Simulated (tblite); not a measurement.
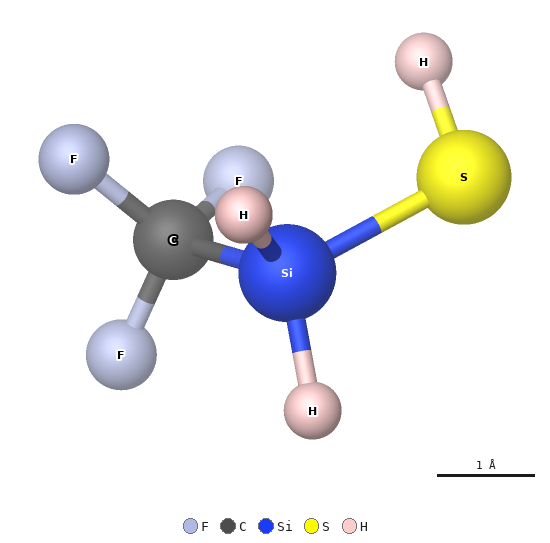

*The starting structure (ball-and-stick view, seen at a tilt).*

Bond lengths as drawn: C–F 1.37 to 1.40 Å, C–Si 1.88 Å, H–S 1.41 Å, H–Si 1.46 Å and S–Si 2.16 Å.

**Run report: CH₃F₃SSi, geometry relaxation (part 1 of 4)**

- system: CH₃F₃SSi
- method: GFN2-xTB geometry optimisation, gas phase (tblite 0.8.0)

It belongs to a series of runs on one base structure; here: H on Si replaced by CF3.

**What the program printed**
```
step      E/eV     max force
  0    -621.87806    2.030
  1    -622.05462    1.098
  2    -622.17436    1.004
  3    -622.20382    0.706
  4    -622.22807    0.433
  5    -622.23609    0.436
  6    -622.24745    0.331
  7    -622.25255    0.279
  8    -622.25757    0.216
  9    -622.26121    0.220
 10    -622.26473    0.186
 11    -622.26682    0.122
 12    -622.26783    0.088
 13    -622.26866    0.095
 14    -622.26983    0.122
 15    -622.27120    0.132
 16    -622.27224    0.087
 17    -622.27279    0.052
 18    -622.27318    0.069
 19    -622.27384    0.106
 20    -622.27494    0.123
 21    -622.27609    0.091
 22    -622.27673    0.069
 23    -622.27713    0.056
 24    -622.27746    0.059
 25    -622.27777    0.058
 26    -622.27814    0.054
 27    -622.27857    0.064
 28    -622.27920    0.087
 29    -622.28031    0.100
 30    -622.28185    0.097
 31    -622.28260    0.122
 32    -622.28238    0.163
 33    -622.28346    0.070
 34    -622.28389    0.067
 35    -622.28684    0.131
 36    -622.28791    0.119
 37    -622.28873    0.102
 38    -622.28932    0.087
 39    -622.29019    0.141
 40    -622.29143    0.174
 41    -622.29213    0.246
 42    -622.29360    0.053
 43    -622.29397    0.026
 44    -622.29410    0.033
 45    -622.29415    0.025
 46    -622.29432    0.026
 47    -622.29454    0.034
 48    -622.29481    0.035
 49    -622.29493    0.039
 50    -622.29496    0.024
 51    -622.29501    0.014
 52    -622.29502    0.013
 53    -622.29504    0.013
 54    -622.29508    0.013
 55    -622.29516    0.020
 56    -622.29528    0.028
 57    -622.29542    0.035
 58    -622.29555    0.029
 59    -622.29565    0.020
 60    -622.29569    0.014
 61    -622.29572    0.018
 62    -622.29577    0.020
 63    -622.29586    0.028
 64    -622.29597    0.035
 65    -622.29609    0.031
 66    -622.29617    0.023
 67    -622.29622    0.015
 68    -622.29625    0.014
 69    -622.29630    0.019
 70    -622.29635    0.025
 71    -622.29644    0.028
 72    -622.29654    0.032
 73    -622.29668    0.040
 74    -622.29688    0.063
 75    -622.29699    0.048
 76    -622.29764    0.081
 77    -622.29831    0.068
 78    -622.28403    0.625
 79    -622.29699    0.257
 80    -622.29376    0.201
 81    -622.29865    0.105
 82    -622.29942    0.171
 83    -622.29995    0.055
 84    -622.30030    0.056
 85    -622.30055    0.102
 86    -622.30079    0.068
 87    -622.30103    0.051
 88    -622.30188    0.044
 89    -622.30243    0.035
 90    -622.30265    0.043
 91    -622.30279    0.021
 92    -622.30289    0.025
 93    -622.30300    0.022
 94    -622.30309    0.029
 95    -622.30313    0.024
 96    -622.30315    0.013
 97    -622.30316    0.011
 98    -622.30318    0.012
 99    -622.30321    0.015
100    -622.30324    0.012
101    -622.30326    0.010
102    -622.30326    0.013
103    -622.30327    0.003
```

**Trajectory as extended XYZ (Å, eV, eV/Å), 86 of the 104 frames kept, from step=0 to step=103**
```
9
Properties=species:S:1:pos:R:3:forces:R:3 step=0 energy=-621.87806
F    -1.5371    0.0461    1.3916    0.0500   0.5360  -1.6780
C    -1.0900    0.1663    0.0742   -0.6760   0.2430   0.5540
F    -2.0184   -0.3985   -0.7575    0.2250   1.0870   0.8710
F    -0.8989    1.5005   -0.2202   -1.1430  -1.1970   0.4280
Si    0.5242   -0.7690   -0.1474    1.9930  -0.3850  -0.0400
S     2.0169    0.7512   -0.4843   -0.2450   0.7430   0.6800
H     0.9145   -1.4784    1.0685   -0.2780   0.0170  -0.0170
H     0.4589   -1.6208   -1.3260   -0.0860   0.1520   0.0490
H     1.6436    1.8087    0.3759    0.1610  -1.1960  -0.8450
9
Properties=species:S:1:pos:R:3:forces:R:3 step=1 energy=-622.05462
F    -1.5364    0.0538    1.3677   -0.2360   0.4260  -0.7670
C    -1.0997    0.1698    0.0822    0.4820  -0.3710   0.1470
F    -2.0152   -0.3830   -0.7450   -0.1940   0.7330   0.4500
F    -0.9152    1.4834   -0.2141   -0.9580  -0.4640   0.2710
Si    0.5526   -0.7745   -0.1480    1.0580   0.0130  -0.0220
S     2.0134    0.7618   -0.4746    0.0520   0.4820   0.3300
H     0.9105   -1.4782    1.0682   -0.1720  -0.0870   0.1400
H     0.4576   -1.6187   -1.3253   -0.0350   0.1140  -0.0100
H     1.6459    1.7916    0.3638    0.0040  -0.8460  -0.5400
9
Properties=species:S:1:pos:R:3:forces:R:3 step=2 energy=-622.17436
F    -1.5430    0.0692    1.3361   -0.3910   0.1270   0.4270
C    -1.0894    0.1603    0.0895    0.7920  -0.4720  -0.3970
F    -2.0196   -0.3557   -0.7272   -0.3680   0.1880  -0.0130
F    -0.9493    1.4633   -0.2039   -0.4710   0.2720   0.0450
Si    0.5944   -0.7763   -0.1489    0.2310   0.1540  -0.0240
S     2.0136    0.7799   -0.4612    0.5410  -0.1670  -0.3740
H     0.9040   -1.4806    1.0722   -0.0630  -0.1520   0.2390
H     0.4561   -1.6145   -1.3253    0.0440   0.1100  -0.0240
H     1.6469    1.7604    0.3434   -0.3160  -0.0590   0.1210
9
Properties=species:S:1:pos:R:3:forces:R:3 step=4 energy=-622.22807
F    -1.5579    0.0794    1.3355    0.0960  -0.0980   0.0150
C    -1.0666    0.1448    0.0808   -0.3310   0.2180   0.0850
F    -2.0334   -0.3367   -0.7189    0.0110  -0.0800  -0.0340
F    -0.9829    1.4632   -0.1974   -0.0390   0.0600  -0.0040
Si    0.6260   -0.7733   -0.1494    0.0420   0.0260   0.0630
S     2.0412    0.7792   -0.4745    0.3900  -0.0200  -0.1880
H     0.8977   -1.4881    1.0841   -0.0500  -0.0510   0.0880
H     0.4582   -1.6070   -1.3263    0.0840   0.0920  -0.0180
H     1.6312    1.7446    0.3410   -0.2040  -0.1470  -0.0060
9
Properties=species:S:1:pos:R:3:forces:R:3 step=5 energy=-622.23609
F    -1.5595    0.0798    1.3361    0.1320  -0.1190  -0.0120
C    -1.0670    0.1450    0.0802   -0.3450   0.2420   0.1110
F    -2.0363   -0.3343   -0.7180    0.0470  -0.1140  -0.0350
F    -0.9906    1.4645   -0.1962    0.0120   0.0550  -0.0090
Si    0.6330   -0.7720   -0.1484   -0.0040   0.0480   0.0670
S     2.0541    0.7786   -0.4808    0.2500   0.0220  -0.0630
H     0.8955   -1.4907    1.0882   -0.0490  -0.0130   0.0380
H     0.4601   -1.6038   -1.3268    0.0890   0.0910  -0.0050
H     1.6243    1.7388    0.3405   -0.1310  -0.2140  -0.0920
9
Properties=species:S:1:pos:R:3:forces:R:3 step=6 energy=-622.24745
F    -1.5596    0.0776    1.3381    0.1120  -0.1060  -0.0110
C    -1.0730    0.1497    0.0809   -0.1500   0.1440   0.0700
F    -2.0404   -0.3334   -0.7177    0.0660  -0.1170  -0.0160
F    -1.0025    1.4691   -0.1946    0.0260   0.0690  -0.0010
Si    0.6429   -0.7680   -0.1453   -0.0700   0.1040   0.0450
S     2.0792    0.7782   -0.4913   -0.0140   0.0160   0.1280
H     0.8910   -1.4948    1.0955   -0.0490   0.0570  -0.0460
H     0.4653   -1.5965   -1.3277    0.0920   0.0980   0.0280
H     1.6107    1.7241    0.3370   -0.0130  -0.2650  -0.1980
9
Properties=species:S:1:pos:R:3:forces:R:3 step=7 energy=-622.25255
F    -1.5578    0.0745    1.3397    0.0650  -0.0720   0.0060
C    -1.0779    0.1542    0.0821    0.0200   0.0430   0.0090
F    -2.0413   -0.3354   -0.7182    0.0620  -0.0800   0.0100
F    -1.0073    1.4729   -0.1940   -0.0100   0.0670   0.0140
Si    0.6455   -0.7641   -0.1431   -0.0860   0.1160   0.0190
S     2.0909    0.7779   -0.4943   -0.0990  -0.0510   0.1530
H     0.8881   -1.4957    1.0981   -0.0500   0.0850  -0.0720
H     0.4695   -1.5914   -1.3277    0.0880   0.1020   0.0430
H     1.6039    1.7132    0.3322    0.0110  -0.2100  -0.1830
9
Properties=species:S:1:pos:R:3:forces:R:3 step=8 energy=-622.25757
F    -1.5546    0.0698    1.3416    0.0130  -0.0230   0.0150
C    -1.0825    0.1596    0.0833    0.1680  -0.0540  -0.0490
F    -2.0407   -0.3392   -0.7185    0.0570  -0.0220   0.0410
F    -1.0120    1.4782   -0.1932   -0.0620   0.0410   0.0360
Si    0.6459   -0.7579   -0.1406   -0.0830   0.0940  -0.0090
S     2.1005    0.7757   -0.4946   -0.1100  -0.1560   0.1010
H     0.8842   -1.4947    1.0991   -0.0520   0.1010  -0.0780
H     0.4754   -1.5843   -1.3266    0.0760   0.0970   0.0450
H     1.5973    1.6987    0.3243   -0.0060  -0.0780  -0.1010
9
Properties=species:S:1:pos:R:3:forces:R:3 step=10 energy=-622.26473
F    -1.5483    0.0620    1.3437    0.0040   0.0300  -0.0160
C    -1.0819    0.1656    0.0834    0.1250  -0.0560  -0.0230
F    -2.0355   -0.3456   -0.7161    0.0520   0.0350   0.0410
F    -1.0225    1.4867   -0.1895   -0.0900  -0.0330   0.0540
Si    0.6420   -0.7451   -0.1376   -0.0380  -0.0300  -0.0300
S     2.1097    0.7622   -0.4908    0.0090  -0.1850  -0.0190
H     0.8752   -1.4873    1.0962   -0.0530   0.0740  -0.0170
H     0.4884   -1.5683   -1.3231    0.0370   0.0410  -0.0200
H     1.5864    1.6758    0.3085   -0.0460   0.1250   0.0300
9
Properties=species:S:1:pos:R:3:forces:R:3 step=11 energy=-622.26682
F    -1.5459    0.0601    1.3435    0.0200   0.0250  -0.0110
C    -1.0787    0.1664    0.0830    0.0260  -0.0090   0.0150
F    -2.0322   -0.3469   -0.7142    0.0390   0.0210   0.0120
F    -1.0279    1.4884   -0.1869   -0.0630  -0.0360   0.0450
Si    0.6398   -0.7416   -0.1374   -0.0120  -0.0760  -0.0270
S     2.1117    0.7535   -0.4891    0.0470  -0.0900  -0.0100
H     0.8710   -1.4827    1.0945   -0.0500   0.0430   0.0270
H     0.4935   -1.5621   -1.3223    0.0170   0.0020  -0.0650
H     1.5822    1.6709    0.3036   -0.0240   0.1190   0.0140
9
Properties=species:S:1:pos:R:3:forces:R:3 step=12 energy=-622.26783
F    -1.5446    0.0600    1.3431    0.0270   0.0090   0.0110
C    -1.0764    0.1662    0.0831   -0.0300   0.0180   0.0300
F    -2.0301   -0.3469   -0.7131    0.0220  -0.0020  -0.0120
F    -1.0312    1.4883   -0.1850   -0.0330  -0.0130   0.0300
Si    0.6385   -0.7417   -0.1379    0.0020  -0.0750  -0.0220
S     2.1126    0.7483   -0.4880    0.0460  -0.0090   0.0240
H     0.8684   -1.4799    1.0941   -0.0470   0.0200   0.0520
H     0.4958   -1.5597   -1.3232    0.0080  -0.0190  -0.0860
H     1.5806    1.6714    0.3016    0.0050   0.0730  -0.0270
9
Properties=species:S:1:pos:R:3:forces:R:3 step=13 energy=-622.26866
F    -1.5434    0.0603    1.3432    0.0250  -0.0090   0.0330
C    -1.0750    0.1661    0.0836   -0.0500   0.0250   0.0280
F    -2.0282   -0.3468   -0.7126    0.0030  -0.0210  -0.0250
F    -1.0341    1.4878   -0.1830   -0.0070   0.0150   0.0160
Si    0.6377   -0.7434   -0.1388    0.0120  -0.0530  -0.0180
S     2.1137    0.7447   -0.4866    0.0290   0.0450   0.0570
H     0.8657   -1.4776    1.0949   -0.0440   0.0030   0.0630
H     0.4974   -1.5586   -1.3256    0.0020  -0.0290  -0.0900
H     1.5798    1.6735    0.2999    0.0290   0.0250  -0.0640
9
Properties=species:S:1:pos:R:3:forces:R:3 step=15 energy=-622.27120
F    -1.5376    0.0592    1.3466    0.0030  -0.0500   0.0480
C    -1.0733    0.1675    0.0866   -0.0310   0.0050  -0.0060
F    -2.0225   -0.3488   -0.7124   -0.0420  -0.0370  -0.0110
F    -1.0448    1.4892   -0.1756    0.0460   0.0510  -0.0140
Si    0.6358   -0.7503   -0.1428    0.0290   0.0300  -0.0060
S     2.1212    0.7346   -0.4784   -0.0140   0.0910   0.0940
H     0.8530   -1.4697    1.1019   -0.0370  -0.0290   0.0400
H     0.5039   -1.5555   -1.3393   -0.0080  -0.0190  -0.0400
H     1.5779    1.6798    0.2882    0.0540  -0.0430  -0.1060
9
Properties=species:S:1:pos:R:3:forces:R:3 step=16 energy=-622.27224
F    -1.5344    0.0572    1.3494   -0.0060  -0.0520   0.0210
C    -1.0735    0.1688    0.0880   -0.0030  -0.0110  -0.0200
F    -2.0204   -0.3508   -0.7125   -0.0490  -0.0190   0.0150
F    -1.0497    1.4913   -0.1720    0.0500   0.0280  -0.0150
Si    0.6356   -0.7527   -0.1446    0.0250   0.0460   0.0030
S     2.1260    0.7309   -0.4728   -0.0070   0.0520   0.0670
H     0.8454   -1.4663    1.1063   -0.0350  -0.0300   0.0060
H     0.5075   -1.5536   -1.3467   -0.0100   0.0000   0.0040
H     1.5772    1.6811    0.2797    0.0340  -0.0160  -0.0790
9
Properties=species:S:1:pos:R:3:forces:R:3 step=17 energy=-622.27279
F    -1.5327    0.0551    1.3510   -0.0050  -0.0410  -0.0090
C    -1.0740    0.1696    0.0884    0.0110  -0.0190  -0.0190
F    -2.0201   -0.3522   -0.7121   -0.0420   0.0010   0.0300
F    -1.0515    1.4929   -0.1705    0.0410  -0.0040  -0.0090
Si    0.6359   -0.7527   -0.1453    0.0140   0.0370   0.0070
S     2.1289    0.7296   -0.4690    0.0170   0.0040   0.0280
H     0.8407   -1.4650    1.1086   -0.0340  -0.0240  -0.0190
H     0.5094   -1.5522   -1.3502   -0.0090   0.0140   0.0300
H     1.5769    1.6810    0.2739    0.0060   0.0320  -0.0400
9
Properties=species:S:1:pos:R:3:forces:R:3 step=18 energy=-622.27318
F    -1.5318    0.0529    1.3517    0.0000  -0.0270  -0.0290
C    -1.0743    0.1698    0.0883    0.0120  -0.0210  -0.0120
F    -2.0209   -0.3530   -0.7113   -0.0320   0.0170   0.0340
F    -1.0516    1.4938   -0.1698    0.0290  -0.0300  -0.0020
Si    0.6364   -0.7519   -0.1455    0.0040   0.0200   0.0100
S     2.1310    0.7290   -0.4663    0.0380  -0.0270   0.0010
H     0.8374   -1.4649    1.1094   -0.0310  -0.0180  -0.0310
H     0.5104   -1.5510   -1.3515   -0.0070   0.0220   0.0420
H     1.5768    1.6814    0.2697   -0.0140   0.0660  -0.0130
9
Properties=species:S:1:pos:R:3:forces:R:3 step=19 energy=-622.27384
F    -1.5302    0.0489    1.3523    0.0110  -0.0050  -0.0450
C    -1.0744    0.1695    0.0880    0.0080  -0.0220   0.0010
F    -2.0228   -0.3540   -0.7092   -0.0150   0.0350   0.0290
F    -1.0510    1.4944   -0.1687    0.0120  -0.0610   0.0070
Si    0.6374   -0.7504   -0.1457   -0.0110  -0.0060   0.0140
S     2.1350    0.7276   -0.4615    0.0600  -0.0550  -0.0260
H     0.8313   -1.4650    1.1103   -0.0250  -0.0130  -0.0440
H     0.5116   -1.5489   -1.3529   -0.0040   0.0280   0.0510
H     1.5767    1.6839    0.2624   -0.0350   0.0990   0.0130
9
Properties=species:S:1:pos:R:3:forces:R:3 step=21 energy=-622.27609
F    -1.5228    0.0332    1.3526    0.0330   0.0520  -0.0200
C    -1.0734    0.1656    0.0869   -0.0170  -0.0180   0.0270
F    -2.0311   -0.3554   -0.7000    0.0210   0.0550  -0.0310
F    -1.0478    1.4924   -0.1632   -0.0280  -0.0840   0.0190
Si    0.6398   -0.7470   -0.1466   -0.0340  -0.0410   0.0250
S     2.1527    0.7196   -0.4405    0.0480  -0.0390  -0.0190
H     0.8038   -1.4660    1.1114    0.0090  -0.0220  -0.0530
H     0.5159   -1.5399   -1.3576    0.0070   0.0230   0.0460
H     1.5765    1.7035    0.2318   -0.0400   0.0730   0.0060
9
Properties=species:S:1:pos:R:3:forces:R:3 step=22 energy=-622.27673
F    -1.5202    0.0296    1.3522    0.0260   0.0500   0.0210
C    -1.0729    0.1633    0.0869   -0.0190  -0.0140   0.0200
F    -2.0336   -0.3544   -0.6976    0.0190   0.0380  -0.0540
F    -1.0464    1.4896   -0.1613   -0.0260  -0.0440   0.0120
Si    0.6399   -0.7470   -0.1465   -0.0240  -0.0210   0.0210
S     2.1578    0.7171   -0.4336    0.0170  -0.0090   0.0060
H     0.7957   -1.4671    1.1104    0.0230  -0.0370  -0.0330
H     0.5167   -1.5375   -1.3581    0.0100   0.0110   0.0260
H     1.5767    1.7124    0.2225   -0.0240   0.0260  -0.0190
9
Properties=species:S:1:pos:R:3:forces:R:3 step=23 energy=-622.27713
F    -1.5192    0.0298    1.3522    0.0120   0.0340   0.0430
C    -1.0729    0.1617    0.0871   -0.0140  -0.0080   0.0090
F    -2.0345   -0.3528   -0.6979    0.0110   0.0160  -0.0530
F    -1.0458    1.4872   -0.1608   -0.0150   0.0000   0.0030
Si    0.6395   -0.7474   -0.1460   -0.0080   0.0050   0.0130
S     2.1591    0.7166   -0.4313   -0.0090   0.0060   0.0240
H     0.7941   -1.4688    1.1089    0.0280  -0.0480  -0.0100
H     0.5165   -1.5369   -1.3570    0.0090  -0.0010   0.0060
H     1.5767    1.7167    0.2197   -0.0120  -0.0040  -0.0360
```

Time and hardware: the GFN2-xTB geometry optimisation behind this (9 atoms in its input) needed 0.87 s (wall time) on one thread of Arm Neoverse N1, with a peak memory of 0.18 GiB. The host was shared with other jobs, which can slow a run.
